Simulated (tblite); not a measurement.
# C2H6BN (SMILES [BH3-][N+]#CC) at GFN1-xTB

We compute the polarisability of C2H6BN. The job is set up through a Python script.

The results are computed with tblite 0.8.0.

18 further runs of the same task are left out: 18 set aside as unsound or not needed.

## 1. The molecule

C2H6BN: 10 atoms, total charge 0, spin state singlet. SMILES: `[BH3-][N+]#CC`. Geometry: relaxed at GFN2-xTB.

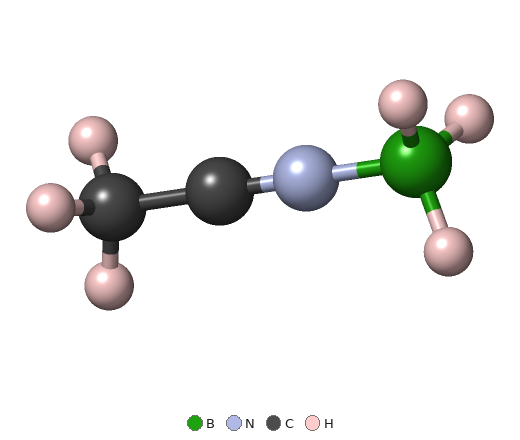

Viewed from a chosen angle; boron green, nitrogen light blue, carbon dark grey, hydrogen pink.

## 2. The response to a field at GFN1-xTB

The input, start.xyz:

```xyz
10
start geometry
B     -1.035090     1.281960    -1.204710
N     -0.293360     0.363360    -0.338110
C      0.291300    -0.360040     0.338250
C      1.017370    -1.260330     1.184790
H     -1.603200     0.591710    -1.994650
H     -1.778180     1.877110    -0.485980
H     -0.213070     1.984950    -1.707670
H      1.992620    -1.473380     0.746610
H      1.158340    -0.812200     2.168710
H      0.463270    -2.193140     1.292770
```

The input, run.py:

```python
import json
import numpy as np
from tblite.interface import Calculator
from tblite.library import ffi
from tblite.interface import symbols_to_numbers

symbols = list(map(str, np.loadtxt("start.xyz", skiprows=2, usecols=0, dtype=str, ndmin=1)))
numbers = np.array(symbols_to_numbers(symbols))
positions = np.loadtxt("start.xyz", skiprows=2, usecols=(1, 2, 3), ndmin=2) / 0.529177210903

def dipole(field):
    calculator = Calculator("GFN1-xTB", numbers, positions, charge=0, uhf=0)
    calculator.set("verbosity", 0)
    calculator.set("accuracy", 0.01)
    calculator.add("electric-field", ffi.new("double[3]", list(field)))
    return calculator.singlepoint()

F = 0.001  # field step, atomic units
sp = dipole([0.0, 0.0, 0.0])
alpha = np.array([(dipole(F * v).get('dipole') - dipole(-F * v).get('dipole')) / (2 * F) for v in np.eye(3)])
print(f"E = {sp.get('energy'):.8f} Eh")
print("polarizability tensor (bohr^3)")
for row in alpha:
    print("".join(f"{v:12.4f}" for v in row))
w = np.linalg.eigvalsh((alpha + alpha.T) / 2)
print("principal values", np.round(w, 3), " isotropic %.3f" % w.mean())
out = {k: np.asarray(sp.get(k)).tolist() for k in ("energy", "gradient", "charges", "dipole", "orbital-energies", "orbital-occupations")}
out.update(symbols=symbols, positions=(positions * 0.529177210903).tolist(), alpha=alpha.tolist())
json.dump(out, open("results.json", "w"))
```

Run with:

```sh
$ python run.py
```

The program printed:

```text
E = -11.97973820 Eh
polarizability tensor (bohr^3)
     31.4718    -16.1874     15.2085
    -16.1873     38.4613    -18.8296
     15.2086    -18.8295     36.1009
principal values [18.401 18.415 69.217]  isotropic 35.345
```

It took 0.31 s on 1 thread of Intel Xeon at 2.70GHz, shared host.

## 3. Summary of results

Level: GFN1-xTB.

```
                  quantity         value
              total energy  -11.97974 Eh
             dipole moment        6.31 D
               HOMO energy     -11.07 eV
               LUMO energy      -6.94 eV
             HOMO–LUMO gap       4.13 eV
  largest force on an atom    0.956 eV/Å
mean static polarisability    35.3 bohr³
```

In words: Mulliken charges run from -0.09 on H6 to +0.17 on C3. The largest force is 0.96 eV/Å: the shape isn't a stationary point for this species at this level.
